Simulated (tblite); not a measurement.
# Geometry relaxation, with input and output: C6H15AlO3 (part 1 of 4)

The run: geometry relaxation of C6H15AlO3 (aluminum triethanolate), SMILES CC[O][Al]([O]CC)[O]CC. Method and program: GFN2-xTB geometry optimisation, gas phase (tblite 0.8.0).

The run did not end well.

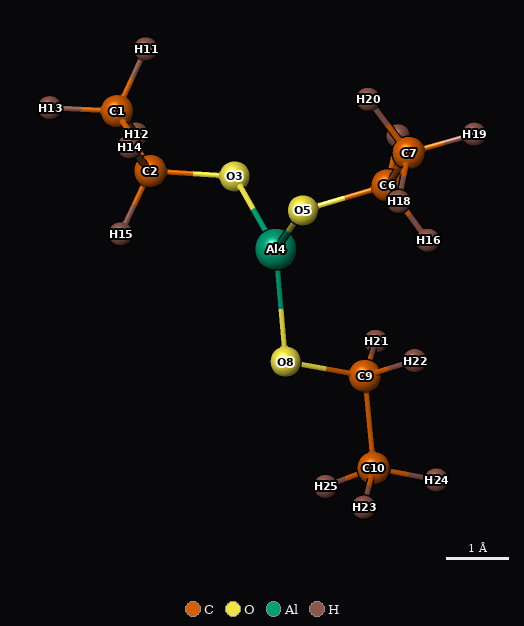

The starting structure (ball-and-stick view, seen at a tilt; atoms are numbered from 1 in the order of the input). Sticks mark near contacts.

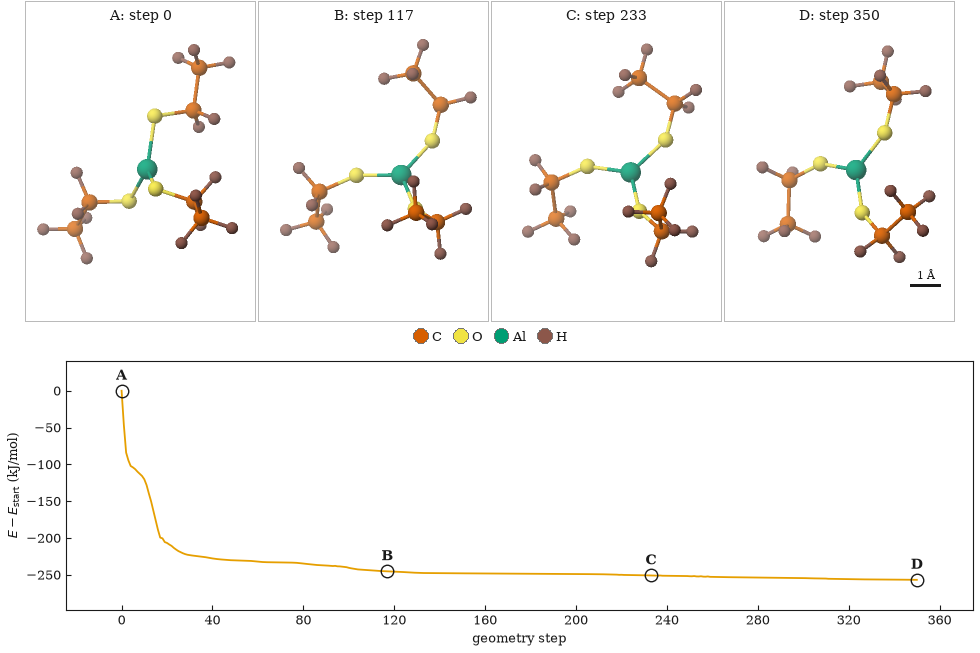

Frames of the relaxation (ball-and-stick view, seen at a tilt) above the curves, on which the letters mark them (steps are counted from 0).

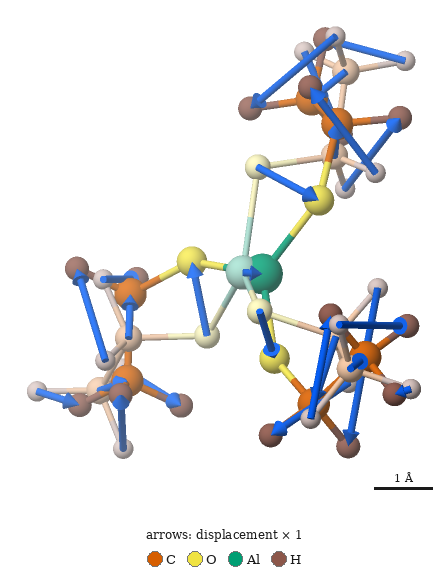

Start (faint) and end (solid) with the displacements as blue arrows, at true length (ball-and-stick view, seen at a tilt). The two geometries are laid on each other by the best rigid fit. The relaxation stopped without meeting its thresholds, so the last structure isn't shown to be converged. The atom that moves furthest after the best rigid fit is H22 (2.86 Å). By element the largest moves are H 2.86 Å, O 1.38 Å, C 1.25 Å, Al 0.35 Å. Among the contacts that change: Al4–O5 1.879 → 1.662 Å, Al4–O8 1.860 → 1.659 Å, O3–Al4 1.854 → 1.662 Å, C10–H25 1.126 → 1.088 Å. Among the angles that change: Al4–O8–C9 108.3° → 149.2°, Al4–O5–C6 108.6° → 145.4°, C2–O3–Al4 111.4° → 147.5°. The energy falls by 256.8 kJ/mol in 350 geometry steps. Largest force component: 2.9 eV/Å at the start, 0.054 eV/Å at the end. (Atoms are counted from 1 in the order of the input.)

These pictures come from the run below.

**Input file**
```
{"job": {"kind": "relax", "xc": "GFN2-xTB", "basis": "xTB"}, "charge": 0, "multiplicity": 1}
C      3.719100    -1.119600    -1.586500
C      2.700300    -0.855500    -0.478400
O      1.512400    -0.428300    -0.999900
Al     0.268200    -0.096100     0.334300
O     -0.850600    -1.480700     0.934800
C     -2.039300    -1.476800     0.152400
C     -2.926000    -2.603100     0.620500
O      0.175700     1.574900     1.145700
C     -0.742400     2.359100     0.434200
C     -0.825200     3.737100     1.090100
H      3.300700    -1.892900    -2.278200
H      3.869000    -0.181600    -2.149100
H      4.657500    -1.462300    -1.143700
H      2.577700    -1.821800     0.091000
H      3.136700    -0.076700     0.223700
H     -2.589100    -0.516000     0.313400
H     -1.802900    -1.630100    -0.915300
H     -3.185600    -2.483100     1.700200
H     -3.865900    -2.611500     0.044500
H     -2.399300    -3.580100     0.510700
H     -0.437100     2.510800    -0.618000
H     -1.774900     1.925700     0.465800
H     -1.136900     3.661400     2.162300
H     -1.551000     4.366900     0.530700
H      0.187100     4.228600     1.062100
```

The first line tells a small driver script what to run in tblite; the rest is the geometry in Å.

Run as:
```bash
OMP_NUM_THREADS=1 python <driver script> task.json out
```

**What the program printed**
```
step      E/eV     max force
  0    -920.62621    3.213
  1    -921.10963    2.262
  2    -921.49767    1.355
  3    -921.60679    1.132
  4    -921.68537    0.516
  5    -921.70510    0.434
  6    -921.73052    0.646
  7    -921.76574    0.626
  8    -921.79538    0.344
  9    -921.82600    0.408
 10    -921.87266    0.589
 11    -921.95443    0.904
 12    -922.07278    1.219
 13    -922.18421    1.140
 14    -922.31631    0.721
 15    -922.45466    1.072
 16    -922.58304    1.230
 17    -922.69363    0.727
 18    -922.70400    0.720
 19    -922.75645    0.290
 20    -922.76896    0.219
 21    -922.79099    0.288
 22    -922.81027    0.291
 23    -922.83867    0.362
 24    -922.86199    0.379
 25    -922.88323    0.296
 26    -922.89939    0.252
 27    -922.91401    0.247
 28    -922.92625    0.257
 29    -922.93513    0.254
 30    -922.94093    0.159
 31    -922.94534    0.150
 32    -922.94921    0.131
 33    -922.95289    0.140
 34    -922.95651    0.129
 35    -922.96027    0.160
 36    -922.96452    0.167
 37    -922.96964    0.150
 38    -922.97553    0.164
 39    -922.98147    0.139
 40    -922.98676    0.169
 41    -922.99143    0.136
 42    -922.99561    0.135
 43    -922.99909    0.105
 44    -923.00184    0.121
 45    -923.00433    0.112
 46    -923.00697    0.115
 47    -923.01008    0.087
 48    -923.01165    0.069
 49    -923.01265    0.051
 50    -923.01318    0.046
 51    -923.01375    0.052
 52    -923.01452    0.068
 53    -923.01564    0.076
 54    -923.01695    0.068
 55    -923.01833    0.070
 56    -923.01992    0.081
 57    -923.02219    0.100
 58    -923.02550    0.114
 59    -923.02961    0.137
 60    -923.03313    0.118
 61    -923.03575    0.097
 62    -923.03731    0.092
 63    -923.03900    0.064
 64    -923.03996    0.064
 65    -923.04068    0.048
 66    -923.04119    0.050
 67    -923.04179    0.054
 68    -923.04238    0.041
 69    -923.04282    0.039
 70    -923.04310    0.033
 71    -923.04338    0.035
 72    -923.04377    0.043
 73    -923.04433    0.055
 74    -923.04503    0.059
 75    -923.04587    0.065
 76    -923.04696    0.075
 77    -923.04869    0.087
 78    -923.05137    0.121
 79    -923.05521    0.146
 80    -923.05919    0.178
 81    -923.06309    0.160
 82    -923.06603    0.129
 83    -923.06940    0.122
 84    -923.07343    0.201
 85    -923.07680    0.107
 86    -923.07931    0.080
 87    -923.08084    0.096
 88    -923.08170    0.093
 89    -923.08344    0.106
 90    -923.08597    0.139
 91    -923.08843    0.117
 92    -923.09101    0.110
 93    -923.09368    0.162
 94    -923.09146    0.282
 95    -923.09777    0.229
 96    -923.09876    0.146
 97    -923.10255    0.125
 98    -923.10533    0.240
 99    -923.11001    0.164
100    -923.11880    0.156
101    -923.12553    0.183
102    -923.13061    0.303
103    -923.13717    0.207
104    -923.14152    0.161
105    -923.14357    0.151
106    -923.14560    0.129
107    -923.14775    0.112
108    -923.14951    0.122
109    -923.15176    0.091
110    -923.15390    0.105
111    -923.15627    0.099
112    -923.15937    0.109
113    -923.16211    0.119
114    -923.16414    0.098
115    -923.16549    0.073
116    -923.16666    0.062
117    -923.16775    0.050
118    -923.16879    0.062
119    -923.16981    0.062
120    -923.17102    0.061
121    -923.17260    0.069
122    -923.17448    0.081
123    -923.17649    0.082
124    -923.17856    0.108
125    -923.18072    0.111
126    -923.18260    0.119
127    -923.18437    0.089
128    -923.18593    0.082
129    -923.18781    0.085
130    -923.18918    0.079
131    -923.19076    0.068
132    -923.19160    0.044
133    -923.19213    0.040
134    -923.19247    0.032
135    -923.19276    0.026
136    -923.19297    0.025
137    -923.19313    0.026
138    -923.19329    0.038
139    -923.19351    0.040
140    -923.19373    0.031
141    -923.19395    0.032
142    -923.19420    0.035
143    -923.19450    0.038
144    -923.19482    0.032
145    -923.19511    0.033
146    -923.19535    0.035
147    -923.19561    0.040
148    -923.19592    0.046
149    -923.19623    0.035
150    -923.19651    0.030
151    -923.19676    0.037
152    -923.19699    0.035
153    -923.19719    0.028
154    -923.19735    0.021
155    -923.19748    0.021
156    -923.19761    0.022
157    -923.19778    0.026
158    -923.19792    0.027
159    -923.19805    0.025
160    -923.19818    0.023
161    -923.19831    0.023
162    -923.19844    0.023
163    -923.19854    0.019
164    -923.19864    0.020
165    -923.19877    0.023
166    -923.19900    0.032
167    -923.19934    0.044
168    -923.19978    0.050
169    -923.20026    0.046
170    -923.20073    0.048
171    -923.20116    0.044
172    -923.20156    0.037
173    -923.20194    0.035
174    -923.20229    0.035
175    -923.20262    0.033
176    -923.20292    0.041
177    -923.20318    0.034
178    -923.20341    0.027
179    -923.20354    0.021
180    -923.20366    0.023
181    -923.20377    0.017
182    -923.20385    0.016
183    -923.20393    0.017
184    -923.20404    0.025
185    -923.20418    0.029
186    -923.20435    0.029
187    -923.20456    0.034
188    -923.20480    0.033
189    -923.20506    0.032
190    -923.20534    0.035
191    -923.20562    0.040
192    -923.20594    0.048
193    -923.20632    0.040
194    -923.20680    0.040
195    -923.20703    0.035
196    -923.20721    0.027
197    -923.20731    0.021
198    -923.20740    0.019
199    -923.20747    0.016
200    -923.20752    0.018
201    -923.20756    0.016
202    -923.20760    0.012
203    -923.20767    0.015
204    -923.20771    0.018
205    -923.20778    0.021
206    -923.20789    0.024
207    -923.20806    0.023
208    -923.20828    0.025
209    -923.20857    0.036
210    -923.20898    0.056
211    -923.20914    0.075
212    -923.21006    0.108
213    -923.21091    0.085
214    -923.21147    0.142
215    -923.21261    0.064
216    -923.21345    0.049
217    -923.21416    0.107
218    -923.21503    0.083
219    -923.21771    0.059
220    -923.21694    0.193
221    -923.21898    0.063
222    -923.21941    0.092
223    -923.22043    0.069
224    -923.22087    0.147
225    -923.22170    0.038
226    -923.22214    0.038
227    -923.22261    0.046
228    -923.22304    0.078
229    -923.22366    0.063
230    -923.22432    0.084
231    -923.22497    0.051
232    -923.22553    0.047
233    -923.22626    0.082
234    -923.22690    0.060
235    -923.22795    0.067
236    -923.22915    0.068
237    -923.22699    0.284
238    -923.23018    0.041
239    -923.23061    0.033
240    -923.23094    0.153
241    -923.23161    0.037
242    -923.23196    0.036
243    -923.23276    0.139
244    -923.23359    0.046
245    -923.23402    0.048
246    -923.23400    0.140
247    -923.23509    0.057
248    -923.23550    0.057
249    -923.23489    0.198
250    -923.23724    0.054
251    -923.23799    0.056
252    -923.23496    0.291
253    -923.23994    0.060
254    -923.24086    0.059
255    -923.23774    0.286
256    -923.24292    0.049
257    -923.24398    0.044
258    -923.24035    0.267
259    -923.24598    0.040
260    -923.24673    0.043
261    -923.24734    0.103
262    -923.24812    0.051
263    -923.24849    0.049
264    -923.24948    0.040
265    -923.24982    0.038
266    -923.25023    0.039
267    -923.25069    0.040
268    -923.25106    0.042
269    -923.25147    0.049
270    -923.25192    0.052
271    -923.25245    0.051
272    -923.25297    0.038
273    -923.25330    0.037
274    -923.25363    0.036
275    -923.25393    0.032
276    -923.25422    0.038
277    -923.25463    0.034
278    -923.25490    0.032
279    -923.25518    0.035
280    -923.25549    0.032
281    -923.25583    0.038
282    -923.25612    0.040
283    -923.25632    0.041
284    -923.25645    0.036
285    -923.25658    0.036
286    -923.25673    0.033
287    -923.25695    0.033
288    -923.25716    0.038
289    -923.25746    0.040
290    -923.25777    0.038
291    -923.25813    0.043
292    -923.25853    0.052
293    -923.25899    0.053
294    -923.25952    0.054
295    -923.25981    0.096
296    -923.26068    0.061
297    -923.26148    0.055
298    -923.26297    0.091
299    -923.26363    0.060
300    -923.26443    0.062
301    -923.26426    0.142
302    -923.26569    0.045
303    -923.26617    0.043
304    -923.26634    0.121
305    -923.26771    0.044
306    -923.26835    0.042
307    -923.26924    0.141
308    -923.27079    0.065
309    -923.27162    0.056
310    -923.27021    0.173
311    -923.27330    0.043
312    -923.27393    0.046
313    -923.27307    0.157
314    -923.27525    0.045
315    -923.27576    0.041
316    -923.27581    0.116
317    -923.27732    0.039
318    -923.27766    0.039
319    -923.27843    0.046
320    -923.27879    0.044
321    -923.27928    0.041
322    -923.27982    0.052
323    -923.28022    0.055
324    -923.28069    0.048
325    -923.28120    0.039
326    -923.28153    0.055
327    -923.28185    0.037
328    -923.28219    0.054
329    -923.28253    0.045
330    -923.28292    0.045
331    -923.28330    0.044
332    -923.28361    0.048
333    -923.28381    0.036
334    -923.28398    0.027
335    -923.28421    0.039
336    -923.28437    0.026
337    -923.28456    0.027
338    -923.28477    0.029
339    -923.28497    0.025
340    -923.28522    0.029
341    -923.28548    0.035
342    -923.28571    0.037
343    -923.28580    0.037
344    -923.28611    0.029
345    -923.28631    0.028
346    -923.28657    0.030
347    -923.28679    0.031
348    -923.28717    0.035
349    -923.28770    0.033
350    -923.28804    0.061
```

**Trajectory as extended XYZ (Å, eV, eV/Å), 33 of the 351 frames kept, from step=0 to step=350**
```
25
Properties=species:S:1:pos:R:3:forces:R:3 step=0 energy=-920.62621
C     3.7191   -1.1196   -1.5865   -0.4280  -0.0270  -0.6620
C     2.7003   -0.8555   -0.4784    1.8310  -0.6270   1.1690
O     1.5124   -0.4283   -0.9999   -2.8510   0.8580   1.2070
Al    0.2682   -0.0961    0.3343    0.3850  -0.3610   0.6340
O    -0.8506   -1.4807    0.9348    1.4440   2.0760  -1.2010
C    -2.0393   -1.4768    0.1524   -0.3030   0.1850   0.2740
C    -2.9260   -2.6031    0.6205   -0.4740  -0.9500   0.6940
O     0.1757    1.5749    1.1457    0.2030  -2.5270  -1.2810
C    -0.7424    2.3591    0.4342   -0.8390   0.9310   0.1470
C    -0.8252    3.7371    1.0901    0.3550   0.8200   0.4050
H     3.3007   -1.8929   -2.2782    0.4900   0.6350   0.5250
H     3.8690   -0.1816   -2.1491    0.0730  -0.5420   0.1740
H     4.6575   -1.4623   -1.1437   -0.2120   0.0750  -0.2420
H     2.5777   -1.8218    0.0910    0.0730   0.6860  -0.1200
H     3.1367   -0.0767    0.2237   -0.2840  -0.7160  -0.3720
H    -2.5891   -0.5160    0.3134    0.2740  -0.4060  -0.3820
H    -1.8029   -1.6301   -0.9153   -0.1110   0.2720   0.1470
H    -3.1856   -2.4831    1.7002    0.2620  -0.0520  -0.8190
H    -3.8659   -2.6115    0.0445    0.4400  -0.0920   0.2050
H    -2.3993   -3.5801    0.5107   -0.4540   0.7290   0.0270
H    -0.4371    2.5108   -0.6180   -0.1340  -0.2230   0.1350
H    -1.7749    1.9257    0.4658    0.5320   0.0670  -0.1940
H    -1.1369    3.6614    2.1623    0.2370   0.0130  -0.9790
H    -1.5510    4.3669    0.5307    0.5060  -0.3740   0.4710
H     0.1871    4.2286    1.0621   -1.0170  -0.4510   0.0380
25
Properties=species:S:1:pos:R:3:forces:R:3 step=11 energy=-921.95443
C     3.6592   -1.0972   -1.6256    0.0500  -0.0420   0.3260
C     2.8518   -0.9175   -0.3503   -0.7460   0.2590  -0.0510
O     1.5208   -0.4646   -0.6131    0.7230  -0.2420   0.4850
Al    0.2884   -0.1278    0.4620    0.0800   0.2630  -0.3610
O    -0.8675   -1.2919    0.7021   -0.2890  -0.0600  -0.1390
C    -2.1216   -1.4471    0.0812    0.0690   0.0410  -0.0140
C    -2.8726   -2.6245    0.6797   -0.0620   0.1830  -0.1950
O     0.0608    1.4666    0.8989   -0.2630   0.1920  -0.2140
C    -0.8344    2.4230    0.3535    0.2080  -0.4520   0.0130
C    -0.7697    3.7197    1.1304   -0.1200  -0.0870  -0.1620
H     3.2413   -1.8378   -2.2985   -0.1390  -0.0670   0.1210
H     3.7960   -0.1762   -2.1815   -0.1100   0.1330   0.1280
H     4.6081   -1.4345   -1.2435    0.5710  -0.1930  -0.3440
H     2.7636   -1.8645    0.2034    0.2720   0.0620  -0.1960
H     3.3328   -0.1796    0.3115    0.0900  -0.1750  -0.2020
H    -2.7208   -0.5220    0.1804    0.1100  -0.2690   0.1260
H    -1.9814   -1.5962   -1.0066    0.0140  -0.0970   0.3040
H    -3.0891   -2.4899    1.7328    0.0110   0.1620   0.0530
H    -3.7810   -2.6440    0.1071   -0.6380  -0.4020   0.0150
H    -2.3445   -3.5631    0.5639    0.1750   0.0190  -0.1130
H    -0.5773    2.5805   -0.7093    0.0010   0.1000   0.2820
H    -1.8622    2.0212    0.3686    0.1680   0.1370   0.0890
H    -1.0662    3.5916    2.1608   -0.0850  -0.1460   0.1790
H    -1.4679    4.3553    0.6259   -0.3510   0.7140  -0.0260
H     0.2116    4.1686    1.1133    0.2590  -0.0360  -0.1020
25
Properties=species:S:1:pos:R:3:forces:R:3 step=22 energy=-922.81027
C     3.6006   -1.0821   -1.5793    0.0550  -0.0060   0.1020
C     3.1523   -1.0320   -0.1151   -0.2550   0.0620   0.0010
O     1.8181   -0.6055    0.0784    0.2740  -0.0910  -0.0320
Al    0.2660   -0.1032    0.3340    0.1410   0.0060  -0.0580
O    -1.0008   -1.1823    0.3183    0.0120  -0.0750  -0.1930
C    -2.3230   -1.4523   -0.0761    0.1250   0.0520  -0.0400
C    -2.8653   -2.6401    0.6967   -0.0740  -0.0700  -0.0020
O    -0.0873    1.5163    0.5163    0.0550   0.0440  -0.2110
C    -0.9820    2.5600    0.2105    0.1060  -0.2430  -0.0950
C    -0.7528    3.7212    1.1524    0.0020   0.0970   0.0270
H     3.0060   -1.7805   -2.1637   -0.1040   0.0670   0.0910
H     3.5583   -0.1001   -2.0425   -0.1280   0.0210   0.0410
H     4.6384   -1.4203   -1.5985   -0.0920   0.0220  -0.0010
H     3.2615   -2.0459    0.3033   -0.0470   0.2140   0.0590
H     3.8243   -0.3400    0.4189   -0.1710  -0.1570   0.0170
H    -2.9654   -0.5787    0.0798    0.0230   0.0670   0.0460
H    -2.3097   -1.6696   -1.1476   -0.0920  -0.0740  -0.0990
H    -2.9339   -2.3929    1.7492    0.0280  -0.0250   0.1430
H    -3.8521   -2.9250    0.3375    0.0310   0.0630  -0.0380
H    -2.1861   -3.4740    0.5690    0.0440  -0.1590   0.0610
H    -0.8016    2.8545   -0.8256    0.0140   0.1670  -0.1100
H    -2.0196    2.2217    0.2773   -0.0860  -0.1100   0.0620
H    -0.9916    3.4192    2.1616   -0.0120  -0.0340   0.2590
H    -1.3640    4.5755    0.8858   -0.1060   0.0420  -0.0870
H     0.2878    4.0043    1.1070    0.2580   0.1210   0.0570
```

A run of the GFN2-xTB geometry optimisation behind this (25 atoms in its input) lasted 8.2 s of wall time on one thread of Arm Neoverse N1. The host was shared with other jobs, which can slow a run.
